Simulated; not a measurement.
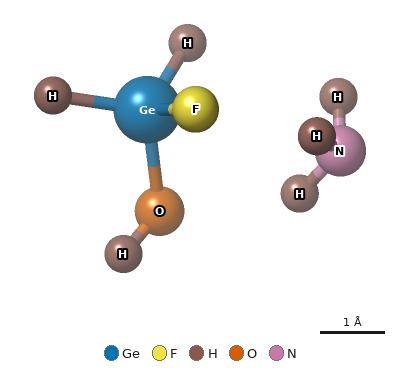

This is the input geometry for a relaxation of GeNH6OF. A ball-and-stick model, seen at a tilt.

The run was meant to prepare an end point of a later path (reaction) calculation, from a guessed geometry; whether the relaxed structure still is that end point isn't judged here.

Theory: RKS PBE0/def2-SVP.

Input
```yaml
crystal:
  periodic: [false, false, false]
  atoms:
    - { symbol: Ge, position_ang: [-0.090255, 0.057535, -0.001923] }
    - { symbol: F, position_ang: [-0.167484, 0.189646, 1.705423] }
    - { symbol: H, position_ang: [1.363355, -0.027849, -0.459961] }
    - { symbol: H, position_ang: [-0.867738, 1.287623, -0.49618] }
    - { symbol: O, position_ang: [-0.943792, -1.407848, -0.50973] }
    - { symbol: H, position_ang: [-1.903764, -1.328779, -0.465981] }
    - { symbol: "N", position_ang: [1.206983, -2.40567, 1.400908] }
    - { symbol: H, position_ang: [0.477201, -2.602419, 0.719454] }
    - { symbol: H, position_ang: [2.017695, -2.055188, 0.897563] }
    - { symbol: H, position_ang: [0.8612, -1.641551, 2.007327] }
basis:
  gaussian: { orbitals: def2-SVP }
hamiltonian:
  xc: pbe0
relax:
  f_tol: 0.03
  max_steps: 50
```

Command:
```bash
dft run input.yaml --threads 2 --pin off --max-ram 3072MiB --backend cpu --events-out ev --progress --plain --runs-dir out
```

Predict the outcome.

After 5 accepted moves (6 points after the start) the energy has fallen by 0.066 eV. The largest force component goes from 1.1 to 0.026 eV/Å. The line search rejected the trial step at point 4 of the run, counted from 0. The largest move after the best rigid fit is that of H3, 0.19 Å. Largest moves by element: H 0.19 Å, N 0.17 Å, Ge 0.17 Å, O 0.11 Å, F 0.09 Å. Near-neighbour distances that change, for instance: Ge1–F2 1.714 → 1.747 Å, N7–H10 1.035 → 1.019 Å, Ge1–O5 1.770 → 1.766 Å. Bond angles that change, for instance: H3–Ge1–O5 109.1° → 106.9°, H4–Ge1–O5 109.0° → 111.2°. The run took 22 s on 2 threads of Arm Neoverse V2 (shared host), peak memory 0.23 GiB.

The structure at the end:

```xyz
10

Ge   -0.1503    0.1857   -0.0901
F    -0.1665    0.2671    1.6549
H     1.2991    0.1246   -0.5595
H    -0.9805    1.3946   -0.5430
O    -0.9132   -1.3305   -0.5785
H    -1.8640   -1.3488   -0.4205
N     1.2395   -2.5515    1.4866
H     0.5123   -2.6838    0.7841
H     2.0587   -2.2079    0.9885
H     0.9182   -1.7840    2.0746
```

The end point in the same view:

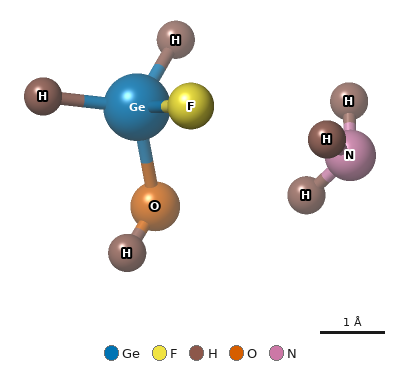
